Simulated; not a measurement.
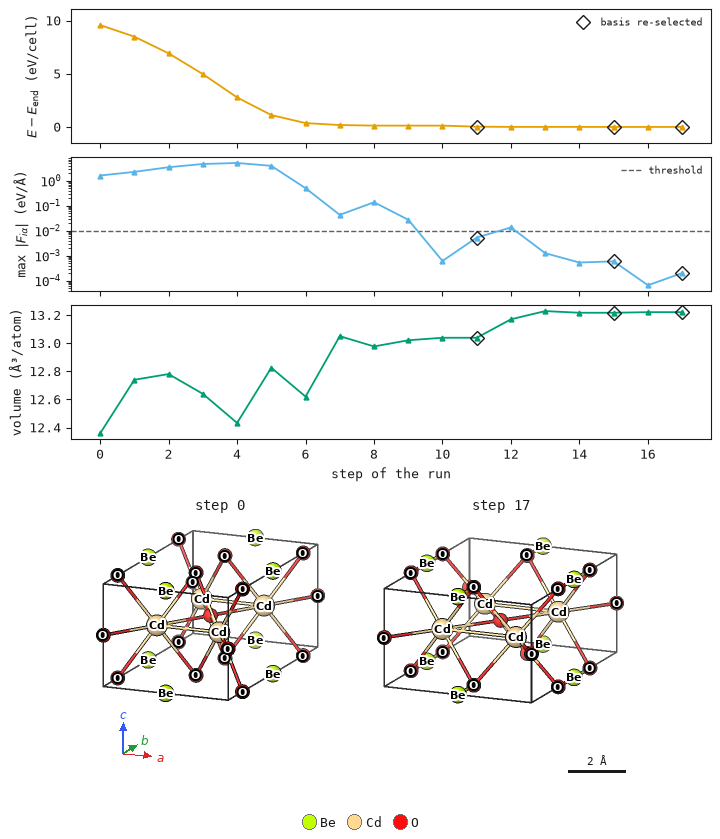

First and last geometry of a relaxation of solid BeCd2O3 (built on the CeAl2Cu3-65 type type), with the history of the run. The picture is a ball-and-stick view of the conventional cell (2 times the calculation's cell), seen slightly off an axis. Lengths and directions refer to the drawn axes.

The calculation used DFT, PBEsol, plane waves, PAW. Set-up: plane-wave cutoff 420 eV; k-point mesh 6 × 6 × 6; occupations fermi dirac; smearing width 0.03 eV; no spin polarisation; cell and atoms relaxed; force threshold 0.01 eV/Å; at most 120 steps.

**Read the history and describe the run.**

It converged. After 14 accepted moves (17 points after the start) the energy has fallen by 9.584 eV per cell of the calculation. Largest force component: 1.6 eV/Å at the start, 0.0002 eV/Å at the end. Pressure: 6.42 GPa at the start and 0.00 GPa at the end. The SCF was repeated 3 times at an unchanged geometry on a basis and grid sized afresh for the cell, which shifted the energy by 99.6 meV per cell of the calculation at most. The largest moves relative to the cell, 1.18 Å, are those of O atoms. Cd and Be stay in place. Cell: a 4.841 → 5.711 Å (+18.0 %), b 8.095 → 7.687 Å (−5.0 %), c 3.784 → 3.614 Å (−4.5 %). Volume +7.0 %. Some distances before and after: Be–O 2.744 → 1.430 Å, Cd–Cd 2.420 → 2.856 Å, Cd–O 2.358 → 2.394 Å. New near contacts form, among them: Be–O (2.74 → 1.43 Å). Bond angles that change, for instance: Cd–O–Cd 61.7° → 74.7°, Cd–O–Cd 61.8° → 73.2°, Cd–O–Cd 118.2° → 106.8°. The space group stays Cmmm (No. 65).

Run time: the PBEsol relaxation behind this (6 atoms in its input) took 2.3 min of wall time on 2 threads of Intel Xeon at 2.5 GHz (Skylake/Cascade Lake), with a peak memory of 0.47 GiB. Command: `dft run input.yaml --threads 2 --pin off --max-ram 2211MiB --backend cpu --events-out ev --progress --plain --runs-dir out`. The host was shared, so the time is rough. The program was a development build.
